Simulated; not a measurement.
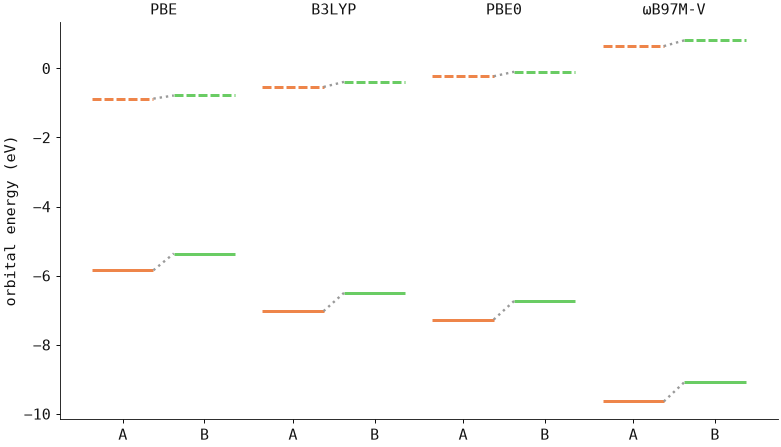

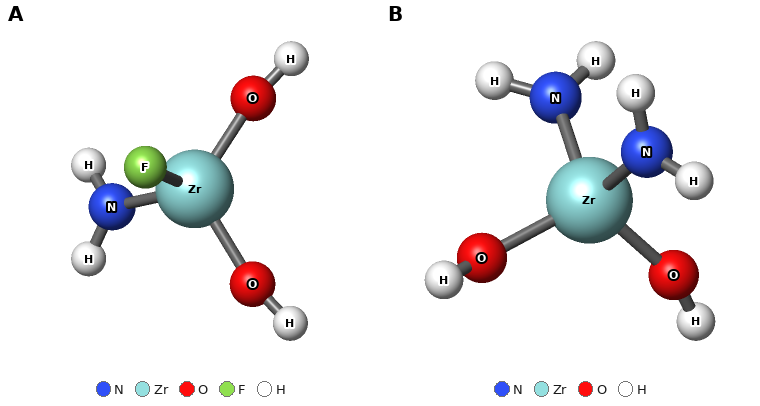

One change: A, ZrNH₄O₂F (SMILES [NH2][Zr]([OH])([OH])[F]), becomes B, ZrN₂H₆O₂ (SMILES [NH2][Zr]([NH2])([OH])[OH]). F on Zr is replaced by NH₂. HOMO (solid) and LUMO (dashed) computed in def2-TZVPP at PBE0-D4/def2-TZVP geometries, both minima by their frequencies, gas phase. Empty levels above zero depend strongly on the basis.

> What does the change do to HOMO and LUMO?

PBE: the HOMO rises by 0.48 eV, the LUMO rises by 0.09 eV, and the separation goes from 4.97 to 4.57 eV. B3LYP: the HOMO rises by 0.53 eV, the LUMO rises by 0.15 eV, and the separation goes from 6.49 to 6.11 eV. PBE0: the HOMO rises by 0.54 eV, the LUMO rises by 0.13 eV, and the separation goes from 7.04 to 6.63 eV. ωB97M-V: the HOMO rises by 0.56 eV, the LUMO rises by 0.17 eV, and the separation goes from 10.28 to 9.89 eV.

> Do the functionals agree on the effect?

They agree on the direction for both levels; the HOMO shift lies between 0.48 and 0.56 eV and the LUMO shift between 0.09 and 0.17 eV, while the separations themselves differ by up to 5.3 eV between functionals.

Known limits of this run: core potentials past krypton.
